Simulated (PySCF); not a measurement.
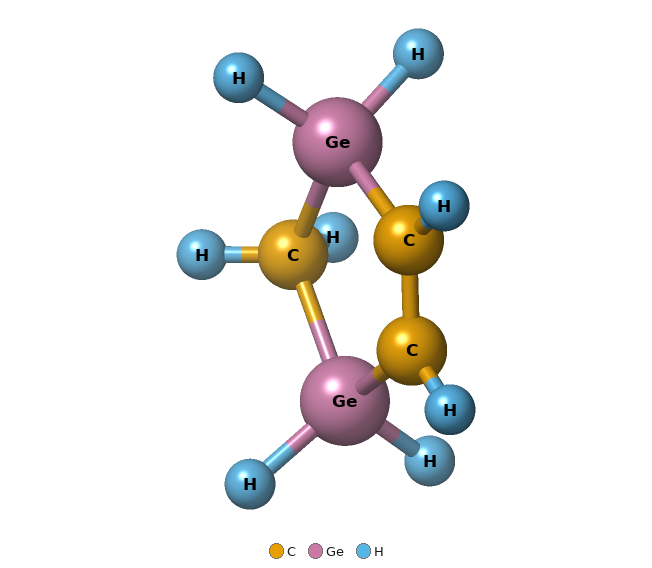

The geometry was computed by an optimisation with GFN2-xTB. No frequency run is at hand to confirm it as a minimum. Method: PBE0/def2-SVPD, gas phase (PySCF 2.14.0). Excitations: vertical, linear response.

> Estimate the dipole moment.

0.05 D.

> Give the HOMO energy (Kohn–Sham orbital) at this level.

−7.79 eV.

> Give the HOMO–LUMO gap at this level.

7.34 eV.

> Estimate the brightest of the 8 lowest singlets.

6.66 eV.

The geometry is semi-empirical. Around Ge such bond lengths and angles can be off by a tenth of an ångström or more and by several degrees, and values that hang on the shape move with them.

The TDDFT PBE0/def2-SVPD run behind this (13 atoms in its input) needed 29 s (wall time) on one thread of Intel Xeon Platinum 8488C, with a peak memory of 0.8 GiB. The host was shared, so the time is rough.
